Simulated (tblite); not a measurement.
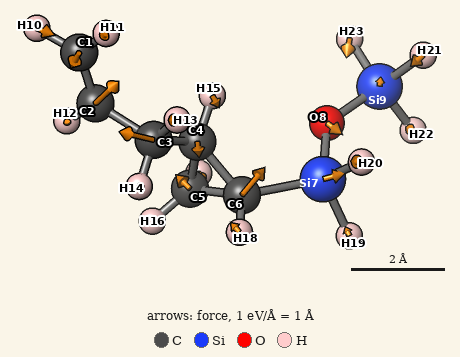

Starting geometry of C6H14OSi2 with the computed forces as orange arrows. Style: ball-and-stick. Shown from a free direction.

These are results of tblite, GFN2-xTB geometry optimisation, gas phase, not measurements. 

**What follows when this structure is relaxed?**

It isn't relaxed: the largest force vector, on C atoms, is 1.03 eV/Å. The final displacements have little in common with the starting forces (cosine between the two patterns 0.17). The atom that moves furthest after the best rigid fit is an H atom (1.74 Å). By element the largest moves are H 1.74 Å, Si 0.74 Å, O 0.68 Å, C 0.44 Å. Near-neighbour distances that change, for instance: O–Si 1.655 → 1.620 Å, H–Si 1.486 → 1.460 Å, C–C 1.522 → 1.498 Å, C–C 1.497 → 1.514 Å. Bond angles that change, for instance: Si–O–Si 138.7° → 166.9°, H–Si–H 107.4° → 113.5°, C–C–H 119.0° → 114.6°. After 128 geometry steps the energy has fallen by 0.245 eV. The run took 5.1 s on 1 thread of Intel(R) Xeon(R) Processor @ 2.50GHz, with other jobs on the host.
